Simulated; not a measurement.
## Single-point calculation, with input and output: TaCuSe₂ (part 1 of 2)

TaCuSe₂ (R-3m, 4 atoms in the cell), computed with DFT LDA+U+J, scalar-relativistic, plane waves, PAW, U = 4 eV, J = 0.5 eV on Ta atom 2 d, spin-polarised.

The structure was built on a prototype by a generator; it need not be a known phase. It belongs to a series of runs on one base structure; here: ferromagnetic start, free, natural orbitals of the symmetric run filled by rank. Figures and captions count atoms from 1; the log counts them from 0 in places.

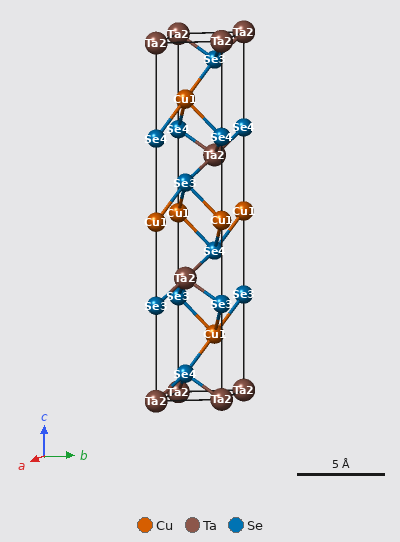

*The input geometry (ball-and-stick view of the cell 3 times as large as that of the calculation, set on its symmetry axes, seen slightly off an axis; atoms are numbered from 1 in the order of the input). An atom can appear more than once, as a periodic image.*

Near neighbours in the periodic cell (some may lie outside the picture): Cu has 6 Se at 3.06 Å; Ta has 6 Se at 2.63 Å; Se has 3 Cu at 3.06 Å and 3 Ta at 2.63 Å.

## Input
```yaml
crystal:
  lattice:
    - [1.93056523, 1.11461235, 7.00868848]
    - [-1.93056523, 1.11461235, 7.00868848]
    - [0.0, -2.22922471, 7.00868848]
  atoms:
    - { symbol: Cu, position: [0.5, 0.5, 0.5] }
    - { symbol: Ta, position: [0.0, 0.0, 0.0], spin: 2.0 }
    - { symbol: Se, position: [0.2667, 0.2667, 0.2667] }
    - { symbol: Se, position: [0.7333, 0.7333, 0.7333] }
basis:
  ecutwfc: 420
  ecutrho_ratio: 4
kpoints:
  mp_grid: { grid: [6, 6, 6] }
hamiltonian:
  xc: lda
  hubbard:
    sites:
      - { site: 1, l: d, u: 4.0, j: 0.5, starting_ns: [{ spin: up, occupation_matrix: s1up }, { spin: down, occupation_matrix: s1down }] }
    occupation_matrices:
      s1up:
        matrix:
          - [0.97, 0.0, 0.0, 0.0, 0.0]
          - [0.0, 0.02, 0.0, 0.0, 0.0]
          - [0.0, 0.0, 0.55335, 0.4714, 0.0]
          - [0.0, 0.0, 0.4714, 0.43665, 0.0]
          - [0.0, 0.0, 0.0, 0.0, 0.02]
      s1down:
        matrix:
          - [0.02, 0.0, 0.0, 0.0, 0.0]
          - [0.0, 0.02, 0.0, 0.0, 0.0]
          - [0.0, 0.0, 0.02, 0.0, 0.0]
          - [0.0, 0.0, 0.0, 0.02, 0.0]
          - [0.0, 0.0, 0.0, 0.0, 0.02]
    ns_hold: { iters: 10 }
scf:
  occupations: { method: gaussian, width: 0.05 }
  lower_state_search: "off"
  max_iter: 150
output:
  forces: true
  stress: true
  eigenvalues: true
  populations: true
  hubbard: { sites: [{ site: 1, l: d }] }
  write_density: true
  write_potential: true
  elf: true
  volumetric_format: npy
magnetization:
  spin_polarized: true
```

Run on 2 threads of Intel Xeon (Granite Rapids), 16 GiB of memory available, shared host.

Command:
```bash
dft run input.yaml --threads 2 --pin off --max-ram 3072MiB --backend cpu --events-out ev --progress --plain --runs-dir out
```

## Output
```
Warning: crystal.symmetry: narrowed to the stabiliser of the occupation matrices — unitary ops 12 → 4; lowered by the specified shell (site 1, l: d); largest admitted image defect 4.4e-16, smallest excluded 4.0e-1 — at a splitting's scale: the group the occupation matrices' own texture admits
basis.fft_grid_basis auto: the FFT boxes are laid along the combinations [[1, -1, 0], [0, 1, 0], [0, -1, 1]] of the cell's own vectors, 3.861, 7.355 and 3.861 Å long. The dense box has 27×50×27 points. Along the cell's own vectors, as sized, it would have 50×50×50, 3.43 times as many. Of the 12 symmetry operations that the crystal satisfies within crystal.symmetry.tolerance (time reversal apart; of a slab, those that keep its plane) the dense box along the cell's own vectors carries 12, and the one as laid loses 8 of those. basis.fft_grid_basis: typed keeps the cell's own vectors: state it where this run's energies or levels are differenced outside the engine with another run's, or held beside a run that keeps those vectors. Those combinations have planes normal to reciprocal vector 3, as the cell's own vectors have. Each planar average written beside output.write_density, output.write_potential has a row for each plane of the box: 27. The volumetric files lie along those combinations, not along the cell's own vectors: a cube or XSF file states them, and fields.json those of NumPy files.
Cu: projections on atomic orbitals take those of the free atom [Ne] 3s2 3p6 3d10 4s1, of charge +0.00 (hamiltonian.pseudopotentials.projection_atoms); the dataset's partial waves leave at most 2.0e-6 of an orbital's norm unspanned inside its sphere
Ta: projections on atomic orbitals take those of the free atom [Kr 4d10 4f14] 5s2 5p6 5d3 6s2, of charge +0.00 (hamiltonian.pseudopotentials.projection_atoms); the dataset's partial waves leave at most 6.0e-5 of an orbital's norm unspanned inside its sphere
Se: projections on atomic orbitals take those of the free atom [Ar] 3d10 4s2 4p4, of charge +0.00 (hamiltonian.pseudopotentials.projection_atoms); the dataset's partial waves leave at most 2.3e-6 of an orbital's norm unspanned inside its sphere
Engine: dft, x86_64-unknown-linux-gnu
Pseudopotentials: kind: paw
Pseudopotential: Cu, paw, valence charge 19, recommended cutoff 420 eV (normal), Cu.paw
Pseudopotential: Ta, paw, valence charge 13, recommended cutoff 420 eV (normal), Ta.paw
Pseudopotential: Se, paw, valence charge 16, recommended cutoff 420 eV (normal), Se.paw
Functional definition: SPW92
  exchange = slater_x
  correlation = pw_c
Crystal: 4 atoms, lattice volume = 90.489 Å³
Basis set: ecut = 420 eV, 1769 PW (Γ), FFT grids on a1−a2, a2, −a2+a3
Bands: 40, of which v1, the nominal top of the filled ones, is band 32 counted from 1 (31 counted from 0)
Symmetry: 4 space group operations
k-points: 68 of 216
Non-local potential: Cu, projectors of the file, l = 0: 3, l = 1: 2, l = 2: 3, l = 3: 1
Non-local potential: Ta, projectors of the file, l = 0: 3, l = 1: 2, l = 2: 2, l = 3: 1
Non-local potential: Se, projectors of the file, l = 0: 2, l = 1: 2, l = 2: 3, l = 3: 1
PAW form: soft (Blöchl's): semilocal exchange-correlation on the pseudo side does not see the compensation charge
PAW frozen core: Cu, regenerated for the run's functional, and the local potential with it (the file was generated under x = pbe(κ = 0.804, μ = 0.2195149727645171), c = pbe(β = 0.06672455060314922))
PAW frozen core: Ta, regenerated for the run's functional, and the local potential with it (the file was generated under x = pbe(κ = 0.804, μ = 0.2195149727645171), c = pbe(β = 0.06672455060314922))
PAW frozen core: Se, regenerated for the run's functional, and the local potential with it (the file was generated under x = pbe(κ = 0.804, μ = 0.2195149727645171), c = pbe(β = 0.06672455060314922))
PAW one-centre angular grid: Cu, 590 points (default); XC on 64 Gauss nodes
PAW one-centre angular grid: Ta, 590 points (default); XC on 64 Gauss nodes
PAW one-centre angular grid: Se, 590 points (default); XC on 64 Gauss nodes
Initial density: superposition of atomic densities (chi_scale 0.1, normalization cell, long waves kept (reshape's long-wave potential 0.08 eV rms))
Starting moments: Σ|m| = 2 μB on 1 of 4 sites
Initial wavefunctions: pseudopotential atomic-orbital guess
Functional: x = slater, c = lda
SCF iter   1: F=—  HF=-27000.857676 eV  |F-HF|=—  |Δ(HF+E_count)|=         —  Δρ=4.24e-2 (↑3.51e-2 ↓4.24e-2)  dr2=1.03e1  dr2_m=5.52e-1  M=2.043 μB ∫|m|=2.083 μB  β_m=0.30  ethr=3.10e-3  ⟨swp⟩=5.9  Hψ=19656  notcnv=0  defer=1
preconditioner: auto → Kerker (q_TF=auto, 2.575 Å⁻¹)  [metal: Δε(μ)=0.007 eV  Ē_g=7.344 eV  σ=0.050 eV  W_gap=0.08  n_scr=28 (ndim 8)  ℏωp=20.7 eV  f_vac=0.029  D(μ)=2.06/eV (n_scr^D=16)]
spin=Collinear: Kerker preconditioning applied to the charge; magnetization (m = ρ↑ − ρ↓) channel mixes plain (no charge-response kernel on spin).
SCF iter   2: F=—  HF=-27000.265701 eV  |F-HF|=—  |Δ(HF+E_count)|=   5.92e-1  Δρ=2.91e-2 (↑2.69e-2 ↓2.91e-2)  dr2=3.34e0  dr2_m=3.15e-1  M=2.000 μB ∫|m|=2.027 μB  β_m=0.30  ethr=3.10e-3  ⟨swp⟩=2.0  Hψ=8034  notcnv=0  defer=309
preconditioner: auto → Resta (q_TF=auto, 2.575 Å⁻¹)  ε∞=8.2  [insulator: Δε(μ)=0.349 eV  Ē_g=7.703 eV  σ=0.050 eV  W_gap=1.00  n_scr=28 (ndim 8)  ℏωp=20.7 eV  f_vac=0.025  D(μ)=0.00/eV (n_scr^D=0)  ε∞_Penn≈8.2]
spin=Collinear: Resta preconditioning applied to the charge; magnetization (m = ρ↑ − ρ↓) channel mixes plain (no charge-response kernel on spin).
SCF iter   3: F=—  HF=-26999.849809 eV  |F-HF|=—  |Δ(HF+E_count)|=   4.16e-1  Δρ=2.03e-2 (↑1.88e-2 ↓2.03e-2)  dr2=1.59e0  dr2_m=1.70e-1  M=2.000 μB ∫|m|=2.029 μB  β_m=0.30  ethr=3.10e-3  ⟨swp⟩=2.0  Hψ=7346  notcnv=0  defer=311
SCF iter   4: F=—  HF=-26999.644464 eV  |F-HF|=—  |Δ(HF+E_count)|=   2.05e-1  Δρ=1.23e-2 (↑1.23e-2 ↓1.05e-2)  dr2=2.25e-1  dr2_m=9.16e-2  M=1.998 μB ∫|m|=2.029 μB  β_m=0.30  ethr=2.48e-3  ⟨swp⟩=2.2  Hψ=7134  notcnv=0  defer=270
SCF iter   5: F=—  HF=-26999.624729 eV  |F-HF|=—  |Δ(HF+E_count)|=   1.97e-2  Δρ=9.22e-3 (↑9.22e-3 ↓7.04e-3)  dr2=3.99e-2  dr2_m=4.79e-2  M=1.990 μB ∫|m|=2.027 μB  β_m=0.30  ethr=3.51e-4  ⟨swp⟩=2.8  Hψ=7549  notcnv=0  defer=276
SCF iter   6: F=—  HF=-26999.628151 eV  |F-HF|=—  |Δ(HF+E_count)|=   3.42e-3  Δρ=5.51e-3 (↑5.33e-3 ↓5.51e-3)  dr2=4.78e-3  dr2_m=2.32e-2  M=1.992 μB ∫|m|=2.033 μB  β_m=1.00  ethr=6.23e-5  ⟨swp⟩=2.2  Hψ=9056  notcnv=0  defer=263
SCF iter   7: F=—  HF=-26999.639652 eV  |F-HF|=—  |Δ(HF+E_count)|=   1.15e-2  Δρ=6.61e-4 (↑6.61e-4 ↓5.87e-4)  dr2=1.01e-3  dr2_m=1.18e-4  M=1.993 μB ∫|m|=2.044 μB  β_m=1.00  ethr=7.47e-6  ⟨swp⟩=2.0  Hψ=9868  notcnv=0  defer=263
SCF iter   8: F=—  HF=-26999.639527 eV  |F-HF|=—  |Δ(HF+E_count)|=   1.25e-4  Δρ=1.99e-4 (↑1.69e-4 ↓1.99e-4)  dr2=1.08e-4  dr2_m=3.17e-6  M=1.993 μB ∫|m|=2.046 μB  β_m=0.30  ethr=1.57e-6  ⟨swp⟩=2.0  Hψ=9280  notcnv=0  defer=263
SCF iter   9: F=—  HF=-26999.639615 eV  |F-HF|=—  |Δ(HF+E_count)|=   8.77e-5  Δρ=1.20e-4 (↑1.08e-4 ↓1.20e-4)  dr2=4.17e-5  dr2_m=1.92e-6  M=1.993 μB ∫|m|=2.046 μB  β_m=0.30  ethr=1.69e-7  ⟨swp⟩=2.0  Hψ=8847  notcnv=0  defer=263
Mixer restart at iter 9: flushing history
spin-set hold released at iteration 9 (settled: charge residual and site-moment steps within their bounds): the magnetisation degrees of freedom join the quasi-Newton model from the next iteration; the mixer history was flushed
SCF iter  10: F=—  HF=-26999.639671 eV  |F-HF|=—  |Δ(HF+E_count)|=   5.65e-5  Δρ=1.47e-4 (↑1.47e-4 ↓1.27e-4)  dr2=3.32e-5  dr2_m=9.37e-7  M=1.993 μB ∫|m|=2.047 μB  β_m=0.63  ethr=6.52e-8  ⟨swp⟩=2.0  Hψ=9321  notcnv=0  defer=263
SCF iter  11: F=—  HF=-26999.639809 eV  |F-HF|=—  |Δ(HF+E_count)|=   1.38e-4  Δρ=3.27e-4 (↑2.93e-4 ↓3.27e-4)  dr2=2.10e-4  dr2_m=3.44e-7  M=1.993 μB ∫|m|=2.047 μB  β_m=0.24  ethr=5.19e-8  ⟨swp⟩=2.0  Hψ=9552  notcnv=0  defer=263
Mixer restart at iter 11: flushing history
SCF iter  12: F=—  HF=-26999.686140 eV  |F-HF|=—  |Δ(HF+E_count)|=         —  Δρ=3.14e-4 (↑3.12e-4 ↓3.14e-4)  dr2=2.84e-4  dr2_m=2.53e-6  M=1.993 μB ∫|m|=2.047 μB  β_m=0.63  ethr=5.19e-8  ⟨swp⟩=2.9  Hψ=7401  notcnv=0  defer=263
SCF iter  13: F=—  HF=-27000.288165 eV  |F-HF|=—  |Δ(HF+E_count)|=   6.02e-1  Δρ=3.46e-3 (↑3.46e-3 ↓2.49e-3)  dr2=6.86e-2  dr2_m=7.70e-4  M=1.995 μB ∫|m|=2.058 μB  β_m=0.05  ethr=5.19e-8  ⟨swp⟩=5.3  Hψ=15832  notcnv=0  defer=263
SCF iter  14: F=—  HF=-27000.306082 eV  |F-HF|=—  |Δ(HF+E_count)|=   1.79e-2  Δρ=3.22e-3 (↑3.22e-3 ↓2.26e-3)  dr2=5.73e-2  dr2_m=7.63e-4  M=1.994 μB ∫|m|=2.058 μB  β_m=0.06  ethr=5.19e-8  ⟨swp⟩=2.2  Hψ=10786  notcnv=0  defer=252
SCF iter  15: F=—  HF=-27000.308347 eV  |F-HF|=—  |Δ(HF+E_count)|=   2.27e-3  Δρ=2.13e-3 (↑2.13e-3 ↓1.37e-3)  dr2=1.88e-2  dr2_m=5.19e-4  M=1.992 μB ∫|m|=2.058 μB  β_m=0.11  ethr=5.19e-8  ⟨swp⟩=3.4  Hψ=12112  notcnv=0  defer=252
SCF iter  16: F=—  HF=-27000.354273 eV  |F-HF|=—  |Δ(HF+E_count)|=   4.59e-2  Δρ=1.07e-3 (↑1.07e-3 ↓4.32e-4)  dr2=7.33e-4  dr2_m=2.72e-4  M=1.990 μB ∫|m|=2.059 μB  β_m=0.31  ethr=5.19e-8  ⟨swp⟩=3.8  Hψ=13954  notcnv=0  defer=251
SCF iter  17: F=—  HF=-27000.427879 eV  |F-HF|=—  |Δ(HF+E_count)|=   7.36e-2  Δρ=1.41e-3 (↑1.41e-3 ↓5.23e-4)  dr2=1.26e-3  dr2_m=4.93e-4  M=1.988 μB ∫|m|=2.061 μB  β_m=0.69  ethr=5.19e-8  ⟨swp⟩=3.5  Hψ=12062  notcnv=0  defer=245
SCF iter  18: F=—  HF=-27000.448193 eV  |F-HF|=—  |Δ(HF+E_count)|=   2.03e-2  Δρ=9.89e-4 (↑9.89e-4 ↓7.53e-4)  dr2=1.73e-3  dr2_m=1.50e-4  M=1.983 μB ∫|m|=2.060 μB  β_m=0.80  ethr=5.19e-8  ⟨swp⟩=3.3  Hψ=13411  notcnv=0  defer=244
SCF iter  19: F=—  HF=-27000.448969 eV  |F-HF|=—  |Δ(HF+E_count)|=   7.75e-4  Δρ=7.21e-4 (↑7.21e-4 ↓6.75e-4)  dr2=9.57e-4  dr2_m=1.71e-5  M=1.985 μB ∫|m|=2.063 μB  β_m=0.67  ethr=5.19e-8  ⟨swp⟩=3.0  Hψ=11149  notcnv=0  defer=248
SCF iter  20: F=—  HF=-27000.448800 eV  |F-HF|=—  |Δ(HF+E_count)|=   1.68e-4  Δρ=2.28e-4 (↑2.28e-4 ↓1.83e-4)  dr2=8.49e-5  dr2_m=5.43e-6  M=1.985 μB ∫|m|=2.063 μB  β_m=0.83  ethr=5.19e-8  ⟨swp⟩=2.3  Hψ=10024  notcnv=0  defer=247
SCF iter  21: F=—  HF=-27000.448818 eV  |F-HF|=—  |Δ(HF+E_count)|=   1.72e-5  Δρ=1.26e-4 (↑1.26e-4 ↓1.14e-4)  dr2=2.86e-5  dr2_m=1.06e-6  M=1.985 μB ∫|m|=2.063 μB  β_m=0.82  ethr=5.19e-8  ⟨swp⟩=2.0  Hψ=8895  notcnv=0  defer=247
SCF iter  22: F=—  HF=-27000.448819 eV  |F-HF|=—  |Δ(HF+E_count)|=   1.51e-6  Δρ=2.99e-5 (↑2.99e-5 ↓1.30e-5)  dr2=1.05e-6  dr2_m=1.48e-7  M=1.986 μB ∫|m|=2.063 μB  β_m=0.91  ethr=4.47e-8  ⟨swp⟩=2.9  Hψ=9271  notcnv=0  defer=247
SCF iter  23: F=—  HF=-27000.448820 eV  |F-HF|=—  |Δ(HF+E_count)|=   1.36e-6  Δρ=1.02e-5 (↑1.02e-5 ↓8.93e-6)  dr2=2.23e-7  dr2_m=8.59e-9  M=1.986 μB ∫|m|=2.063 μB  β_m=0.96  ethr=1.63e-9  ⟨swp⟩=2.0  Hψ=9343  notcnv=0  defer=247
SCF iter  24: F=-27000.448820 eV  HF=-27000.448820 eV  |F-HF|=1.56e-8  |Δ(HF+E_count)|=   3.54e-8  Δρ=2.72e-6 (↑2.72e-6 ↓1.77e-6)  dr2=1.64e-8  dr2_m=8.93e-10  M=1.986 μB ∫|m|=2.063 μB  ethr=1.56e-10  ⟨swp⟩=13.4  Hψ=34102  notcnv=0
SCF 1 converged in 24 iterations: F = -27000.448820 eV  dr2 = 1.64e-8
  greatest PAW one-centre occupation: 1.000 electrons in one spin orbital (limit 2), on the Cu atom at site 0 (counted from 0), in its partial waves of l = 1
```

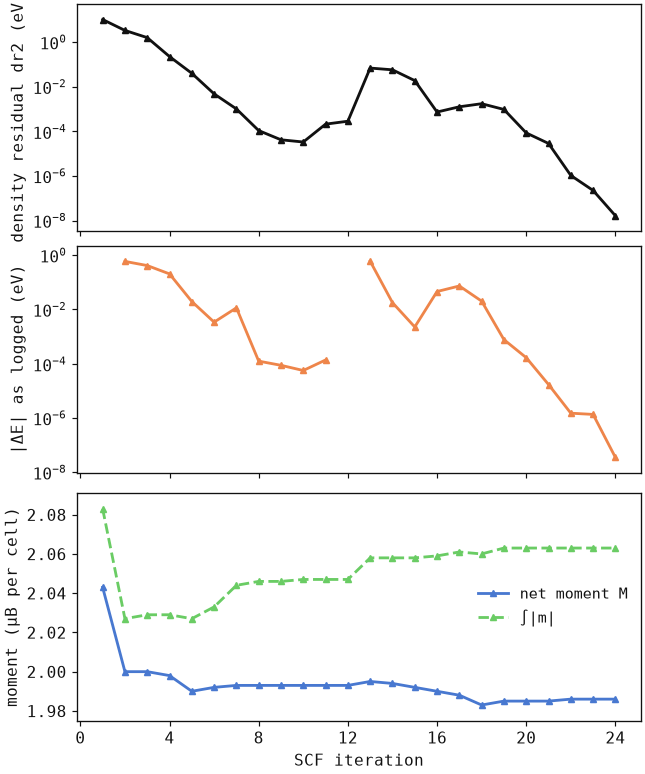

*Convergence of the self-consistent field: density residual dr2, size of the energy change and magnetic moment against the SCF iteration.*

The residual falls unevenly and jumps up by a factor of two or more 2 times on the way down. The net moment stays at 2.0 μB per cell.

Time and hardware: the run behind this (4 atoms in its input) took 18 s on 2 threads of Intel Xeon 6975P-C (Granite Rapids). The machine was shared, so the time is rough. The program was a development build.
